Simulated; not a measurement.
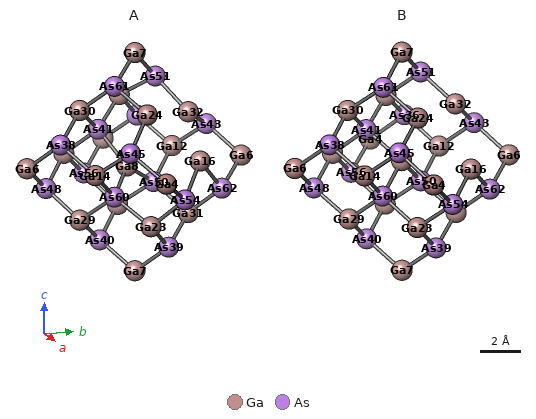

Two geometries of a defect cell of composition Ga32As31 (cell charge +3), drawn at one scale. One is the start of a relaxation, the other its converged end. A ball-and-stick model of the atoms within 5.8 Å of the atom that moves most (axes of the cell of the calculation (origin shifted)), seen slightly off an axis.

Method: DFT, PBEsol, PAW, plane waves. Set-up: plane-wave cutoff 420 eV; k-point mesh 1 × 1 × 1; mesh shifted by (0.25, 0.25, 0.25); collinear spin; atoms relaxed in a fixed cell; force threshold 0.03 eV/Å; at most 80 steps.

Which geometry has the lower energy?

Answer. Structure A is the relaxed one. A Ga atom moves most: 0.50 Å along [−1 −1 −1]. Largest moves by element: Ga 0.50 Å, As 0.29 Å. The cell doesn't change. Among the contacts that change: As–Ga 2.485 → 2.588 Å, As–Ga 2.537 → 2.438 Å, As–Ga 2.483 → 2.396 Å, As–Ga 2.389 → 2.476 Å. Among the angles between lasting bonds that change: Ga–As–Ga 108.5° → 96.0°, Ga–As–Ga 109.0° → 97.6°, As–Ga–As 108.8° → 118.4°. Over 12 geometry steps the energy falls by 0.754 eV per cell of the calculation. Largest force component: 0.8 eV/Å at the start, 0.014 eV/Å at the end. The program noted that the starting moments weren't kept.

Limits of the set-up: the cell is charged, on a uniform background, and energies carry no finite-size correction.

Time and hardware: the PBEsol relaxation behind this (63 atoms in its input) needed 18 s on one NVIDIA GB200 GPU, with 8 threads of Arm Neoverse V2. Launch command: `dft run in.yaml --threads 8 --pin off --max-ram 118750MiB --runs-dir r --events-out ev --progress --plain --backend cuda --devices 0, --max-vram 170GiB`. The host was shared, and the program was a development build.
